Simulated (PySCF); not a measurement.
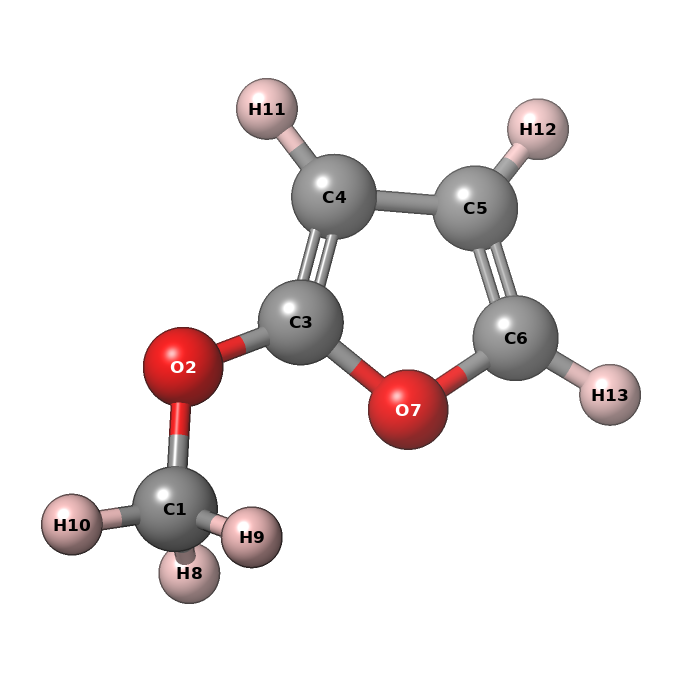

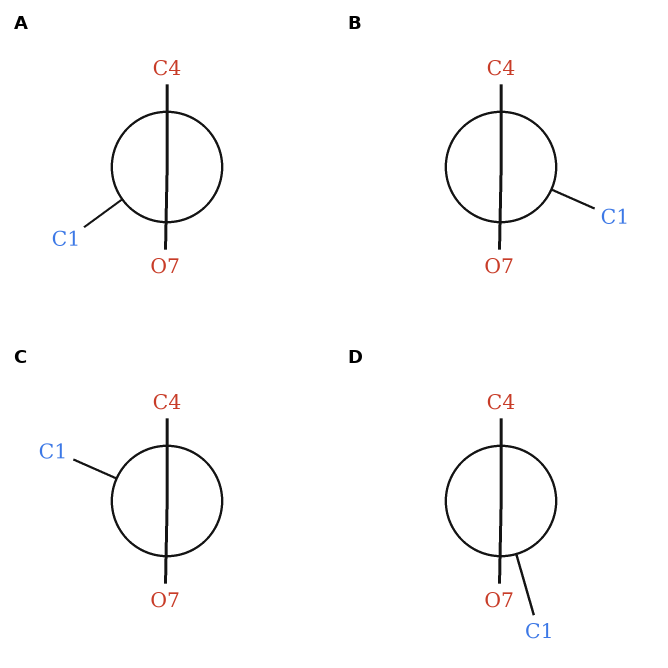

Depth is shown by fading: the farther an atom, the more it takes the colour of the background. Bonds that would overlap in a projection are set slightly apart. The computed structure is the end point of a PBE0-D3(BJ)/def2-TZVP optimisation. No frequency run is at hand to confirm it as a minimum.

Which Newman projection shows the view along C3–O2, with C3 in front?

Answer. D. The torsion angle O7–C3–O2–C1 is −7°, synperiplanar (eclipsed).

Timing: the PBE0-D3(BJ)/def2-TZVP geometry optimisation behind this (13 atoms in its input) took 2 min (wall time) on one thread of Intel Xeon 6975P-C, with a peak memory of 1.2 GiB. The host was shared, so the time is rough.
